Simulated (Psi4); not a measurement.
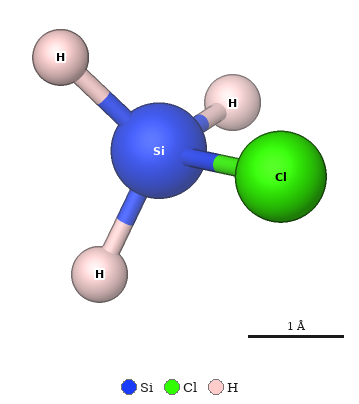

The structure (ball-and-stick view, seen at a tilt).

## Excited-state calculation, with input and output: SiH3Cl

- system: SiH3Cl
- method: TDDFT (B3LYP)/cc-pVTZ, RKS (Psi4 1.11)

The geometry comes from this level: PBE0-D4/def2-TZVP.

The input (calc.inp)
```python
memory 1.6 GB

molecule molecule1 {
  0 1
  Si    -0.21164933     0.03514891    -0.05839254
  Cl     3.47388353    -0.97037436     0.62342065
  H     -1.79694057    -0.92275327     2.03920346
  H     -1.01043656    -1.10681259    -2.48480088
  H     -0.36055974     2.82589645    -0.19785433
  units bohr
  symmetry c1
}

set basis cc-pVTZ
set puream true
set scf_type cd
set dft_radial_points 99
set dft_spherical_points 590
set cholesky_tolerance 0.001
set save_jk true

from psi4.driver.procrouting.response.scf_response import tdscf_excitations
e, wfn = energy("b3lyp", return_wfn=True)
states = tdscf_excitations(wfn, states=4, tda=False)
print_variables()
```

Machine: 1 thread of AMD EPYC (Zen 5), 16 GiB of memory available, shared host.

Launched with:
```bash
psi4 calc.inp calc.out -n 1
```

What the program printed
```
Psi4 1.11 release

   => Loading Basis Set <=

    Name: CC-PVTZ
    Role: ORBITAL
    Keyword: BASIS

         ---------------------------------------------------------
                                   SCF
                              RKS Reference
                        1 Threads,   1525 MiB Core
         ---------------------------------------------------------

  ==> Geometry <==

    Molecular point group: c1
    Full point group: C1

    Geometry (in Bohr), charge = 0, multiplicity = 1:

       Center              X                  Y                   Z               Mass
    ------------   -----------------  -----------------  -----------------  -----------------
         SI          -1.914923055464     0.522451032791    -0.354260281564    27.976926534650
         CL           1.770609804536    -0.483072237209     0.327552908436    34.968852682000
         H           -3.500214295464    -0.435451147209     1.743335718436     1.007825032230
         H           -2.713710285464    -0.619510467209    -2.780668621564     1.007825032230
         H           -2.063833465464     3.313198572791    -0.493722071564     1.007825032230

  Running in c1 symmetry.

  Rotational constants: A =      2.82833  B =      0.22178  C =      0.22178 [cm^-1]
  Rotational constants: A =  84791.31667  B =   6648.76103  C =   6648.74168 [MHz]
  Nuclear repulsion =   86.337218276030725

  Charge       = 0
  Multiplicity = 1
  Electrons    = 34
  Nalpha       = 17
  Nbeta        = 17

  ==> Algorithm <==

  SCF Algorithm Type is CD.
  DIIS enabled.
  MOM disabled.
  Fractional occupation disabled.
  Guess Type is SAD.
  Energy threshold   = 1.00e-06
  Density threshold  = 1.00e-06
  Integral threshold = 1.00e-12

  ==> Primary Basis <==

  Basis Set: CC-PVTZ
    Blend: CC-PVTZ
    Number of shells: 42
    Number of basis functions: 110
    Number of Cartesian functions: 123
    Spherical Harmonics?: true
    Max angular momentum: 3

  ==> DFT Potential <==

   => LibXC <=

    Version 7.1.2

   => Composite Functional: B3LYP <=

    B3LYP Hyb-GGA Exchange-Correlation Functional

    Deriv               =              1
    GGA                 =           TRUE
    Meta                =          FALSE

    Exchange Hybrid     =           TRUE
    MP2 Hybrid          =          FALSE

   => Exchange Functionals <=

    0.0800   Slater exchange
    0.7200         Becke 88

   => Exact (HF) Exchange <=

    0.2000               HF

   => Correlation Functionals <=

    0.1900   Vosko, Wilk & Nusair (VWN5_RPA)
    0.8100   Lee, Yang & Parr

   => LibXC Density Thresholds  <==

    XC_HYB_GGA_XC_B3LYP:  1.00E-15

   => Molecular Quadrature <=

    Radial Scheme          =       TREUTLER
    Pruning Scheme         =           NONE
    Nuclear Scheme         =       TREUTLER

    Blocking Scheme        =         OCTREE
    BS radius alpha        =              1
    Pruning alpha          =              1
    Radial Points          =             99
    Spherical Points       =            590
    Total Points           =         277529
    Total Blocks           =           2058
    Max Points             =            256
    Max Functions          =            110
    Weights Tolerance      =       1.00E-15

  ==> Integral Setup <==

RuntimeError:
Fatal Error: Not enough memory for CD.

Printing out the relevant lines from the Psithon --> Python processed input file:
    core.set_global_option("DFT_RADIAL_POINTS", 99)
    core.set_global_option("DFT_SPHERICAL_POINTS", 590)
    core.set_global_option("CHOLESKY_TOLERANCE", 0.001)
    core.set_global_option("SAVE_JK", "true")
    from psi4.driver.procrouting.response.scf_response import tdscf_excitations
--> e, wfn = energy("b3lyp", return_wfn=True)
    states = tdscf_excitations(wfn, states=4, tda=False)
    print_variables()

!----------------------------------------------------------------------------------!
!                                                                                  !
! Fatal Error: Not enough memory for CD.                                           !
!                                                                                  !
!----------------------------------------------------------------------------------!

    Psi4 run time: 0:00:03.42
```

Outcome

| quantity | value |
| --- | --- |
| outcome | refused by the program |

The program refused the input: “Fatal Error: Not enough memory for CD.”

Run time: the Psi4 run behind this (5 atoms in its input) lasted 4.2 s of wall time on one thread of AMD EPYC 9R45 (Zen 5). The machine was shared with other jobs, which can slow a run.
